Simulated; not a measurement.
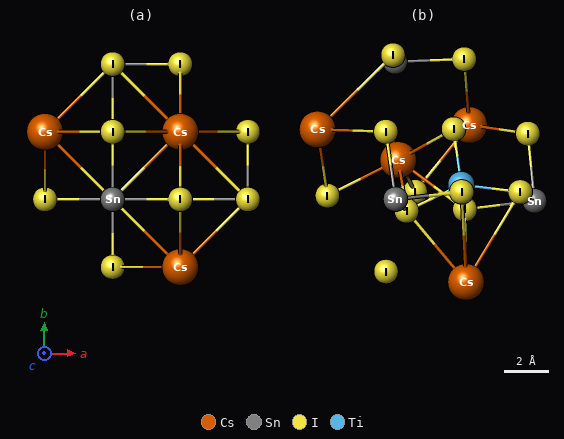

Left: perfect CsSnI3. Right: the same region with a pair of point defects, after relaxing the atoms in a supercell of 40 sites. A ball-and-stick model of the atoms within 6.0 Å of one point, seen along the c axis.

These are results of an electronic-structure code, DFT, PBEsol, PAW, plane waves, not measurements. Set-up: plane-wave cutoff 420 eV; k-point mesh 1 × 1 × 1; mesh shifted by (0.25, 0.25, 0.25); no spin polarisation. Fermi-Dirac smearing of 0.01 eV. The axes drawn are those of the host's conventional cell.

### Which defect is it?

A caesium atom is replaced by titanium and a tin atom is replaced by caesium, the two sites 5.3 Å apart.

The charge state of the cell is 0.

### How does the lattice respond?

The Ti atom ends with 5 I at 2.59 to 2.77 Å. In the host the Sn atom has 6 I at 3.08 Å; the Cs atom ends with 5 I at 3.68 to 3.79 Å. Of the host's atoms, an iodine atom moves furthest from its site, by 3.80 Å. The Ti atom itself moves about 2.42 Å from where it was put, the exact value depending on how a shift of the host is counted. The Cs atom itself moves about 1.82 Å from where it was put, the exact value depending on how a shift of the host is counted.

Time and hardware: the PBEsol relaxation behind this (40 atoms in its input) took 50 s of wall time on one NVIDIA GB200 GPU, with 8 threads of Arm Neoverse V2. The command was `dft run in.yaml --threads 8 --pin off --max-ram 118750MiB --runs-dir r --events-out ev --progress --plain --backend cuda --devices 0, --max-vram 170GiB`. The machine was shared, so the time is rough. The program was a development build.
